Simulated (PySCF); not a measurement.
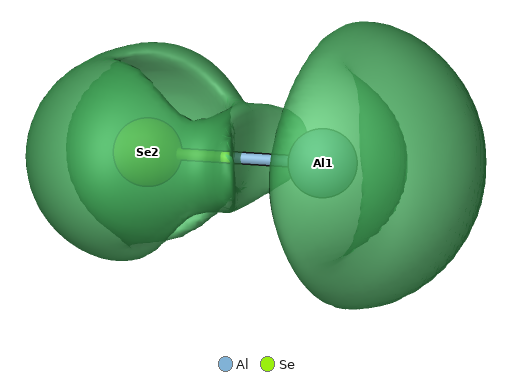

*AlSe (charge +1, triplet). Isosurface of the electron localisation function at 0.75 (green), seen from one side. Core shells and regions of very low density are left out.*

Level of theory: PySCF, PBE0/def2-SVPD, non-relativistic Hamiltonian with scalar-relativistic core potentials where named, at a bond length of 2.334 Å.

### What do the ELF domains correspond to?

The surface consists of one region on Se in which the atom's valence shell and bonds are merged and one lobe on Al, pointing away from the bonds (non-bonding electrons).

Values along some short contacts:
Al–Se (2.33 Å): the ELF peaks at about 0.80 in the valence shell of Se, 1.2 Å from its nucleus, and is about 0.80 at the midpoint.
